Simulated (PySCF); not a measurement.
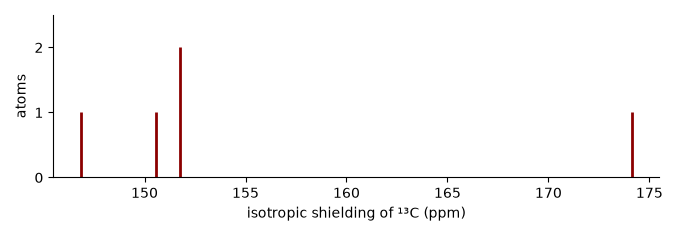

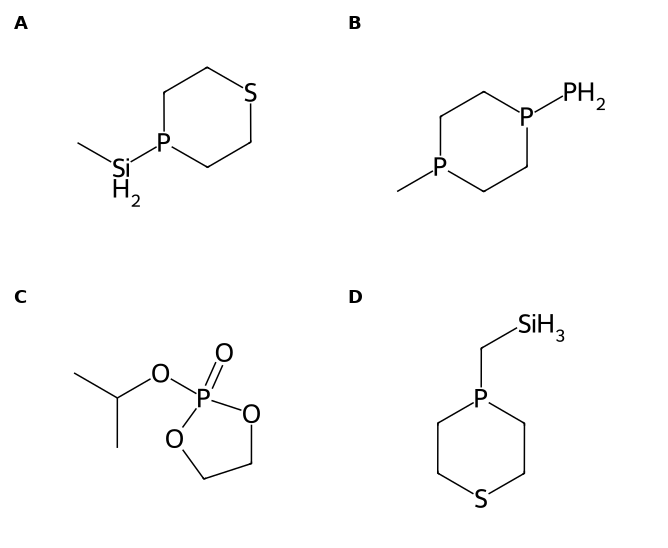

The sticks are computed shieldings of one of the molecules, for one fixed geometry (GFN2-xTB) with near-equal lines merged to their mean. Low shielding means a high chemical shift. Method: GIAO PBE0/pcSseg-1 NMR shielding, non-relativistic, gas phase (PySCF 2.14.0).

**Which molecule gives this pattern?**

D, `[SiH3]CP1CCSCC1`. Its 5 C atoms give lines at 146.8, 150.6, 151.8 (2 atoms), 174.1 ppm.

The geometry is semi-empirical. Around P, Si such bond lengths and angles can be off by a tenth of an ångström or more and by several degrees, and values that hang on the shape move with them.

Run times: 4 timed runs behind this (PBE0/pcSseg-1 NMR shielding; inputs of 21 atoms) needed 2.1 to 2.5 min of wall time each, on one thread (processor not recorded).
